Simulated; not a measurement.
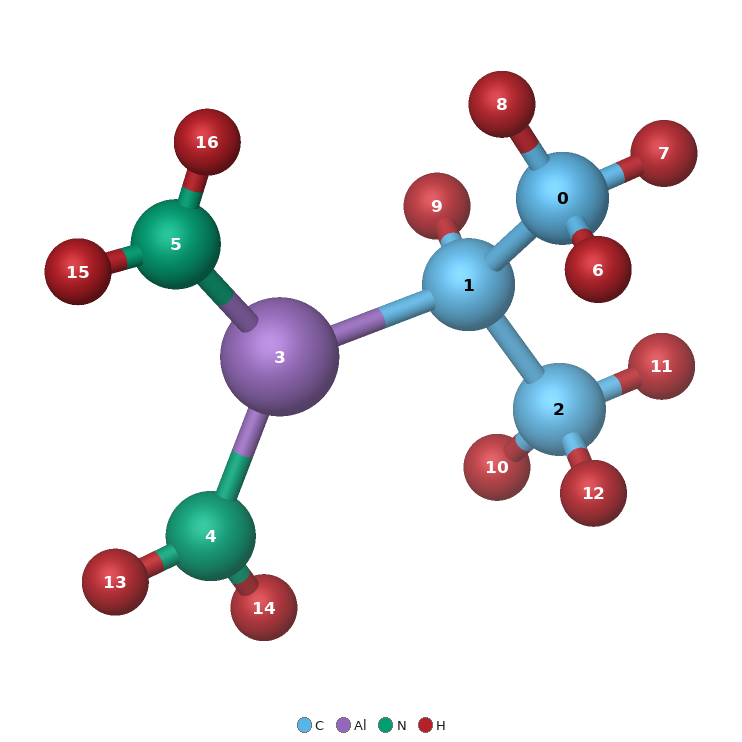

Starting geometry of the run. Atoms are numbered from 0, in the order of the input.

The calculation was set up as follows.

```yaml
crystal:
  periodic: [false, false, false]
  atoms:
    - {symbol: C, position_ang: [0.731739, -0.762629, -1.621592]}
    - {symbol: C, position_ang: [-0.322735, -0.657705, -0.518962]}
    - {symbol: C, position_ang: [-0.271392, -1.874796, 0.403839]}
    - {symbol: Al, position_ang: [-0.215240, 1.041842, 0.468270]}
    - {symbol: N, position_ang: [-0.453163, 1.077038, 2.225756]}
    - {symbol: N, position_ang: [0.124132, 2.563217, -0.378676]}
    - {symbol: H, position_ang: [1.746591, -0.768491, -1.210285]}
    - {symbol: H, position_ang: [0.616997, -1.689121, -2.198236]}
    - {symbol: H, position_ang: [0.677048, 0.068608, -2.330410]}
    - {symbol: H, position_ang: [-1.308168, -0.656220, -1.008270]}
    - {symbol: H, position_ang: [-1.065993, -1.857397, 1.155527]}
    - {symbol: H, position_ang: [-0.378679, -2.810186, -0.159583]}
    - {symbol: H, position_ang: [0.681424, -1.934417, 0.940168]}
    - {symbol: H, position_ang: [-0.428066, 1.893026, 2.814324]}
    - {symbol: H, position_ang: [-0.628107, 0.257838, 2.783780]}
    - {symbol: H, position_ang: [0.186650, 3.474686, 0.043611]}
    - {symbol: H, position_ang: [0.287861, 2.634310, -1.369161]}
basis:
  gaussian: {orbitals: "6-31G*"}
hamiltonian: {xc: {name: r2SCAN}}
md: {timestep: 0.5 fs, n_steps: 20, ensemble: nve, temperature: 500, initial_velocities: maxwell_boltzmann, seed: 676}
```

Command:

```sh
dft run in.yaml --threads 4 --pin off --events-out ev --progress --plain --max-ram 11315MiB
```

What the program printed (its end):

```
mean field -12863.80590145 eV, -472.7361474774 hartree, gradient 3.8e-5 eV, S^2 0.000000; 1 other end points of the search recorded, 0 dependent functions left out
the calculation of the forces begins
reference -12863.80591397 eV, -472.7361479376 hartree; 28, 28 occupied and 88, 88 virtual orbitals, 1557 factors
md step    20: t =    10.00 fs  T =   323.3 K  F+E_penalty+E_count = -12863.80590145 eV  E_kin = 0.626779 eV  conserved = -12863.17912260 eV  (30 SCF iters)
Total energy: -12863.80591397 eV, -472.7361479376 hartree
Atom 0 at     0.768856    -0.816520    -1.655160 Å, force     1.116899    -0.261201     2.098129 eV/Å
Atom 1 at    -0.281032    -0.697108    -0.512448 Å, force    -0.342874     0.917712    -0.953846 eV/Å
Atom 2 at    -0.342029    -1.877231     0.395739 Å, force     2.063080    -0.080209     1.531877 eV/Å
Atom 3 at    -0.221861     1.062773     0.458095 Å, force     0.287151    -0.328055    -0.018910 eV/Å
Atom 4 at    -0.382237     1.078698     2.233545 Å, force     0.082892    -1.616771    -0.872672 eV/Å
Atom 5 at     0.085886     2.609882    -0.344663 Å, force    -0.099404     0.201879     0.165547 eV/Å
Atom 6 at     1.811139    -0.676662    -1.216240 Å, force    -0.958643    -0.240000    -0.490126 eV/Å
Atom 7 at     0.784087    -1.778367    -2.176222 Å, force    -0.256443    -0.167168    -0.068896 eV/Å
Atom 8 at     0.634622    -0.027386    -2.350164 Å, force    -0.150400     0.870269    -1.059288 eV/Å
Atom 9 at    -1.280642    -0.645178    -0.961887 Å, force    -0.258927     0.112464    -0.545005 eV/Å
Atom 10 at    -0.984636    -1.714354     1.247030 Å, force    -0.668801     0.018730     0.415867 eV/Å
Atom 11 at    -0.573511    -2.843890    -0.018098 Å, force    -0.344331    -0.535243    -0.712845 eV/Å
Atom 12 at     0.668843    -1.991947     0.855992 Å, force    -0.332817    -0.206779    -0.079325 eV/Å
Atom 13 at    -0.692621     1.782309     2.837280 Å, force    -0.380106     1.489853     0.955273 eV/Å
Atom 14 at    -0.737509     0.202698     2.597040 Å, force     0.091928    -0.188814     0.239262 eV/Å
Atom 15 at     0.055834     3.534943     0.068565 Å, force     0.017029    -0.119534     0.032870 eV/Å
Atom 16 at     0.327561     2.679332    -1.311468 Å, force     0.133765     0.132865    -0.637911 eV/Å
Dipole moment:    -0.186324     0.160861    -0.008592 e Å
```

The calculation finished and met its thresholds.

Run time: the run behind this (17 atoms in its input) took 74 s of wall time on 4 threads of Arm Neoverse V1. The host was shared, and the program was a development build.
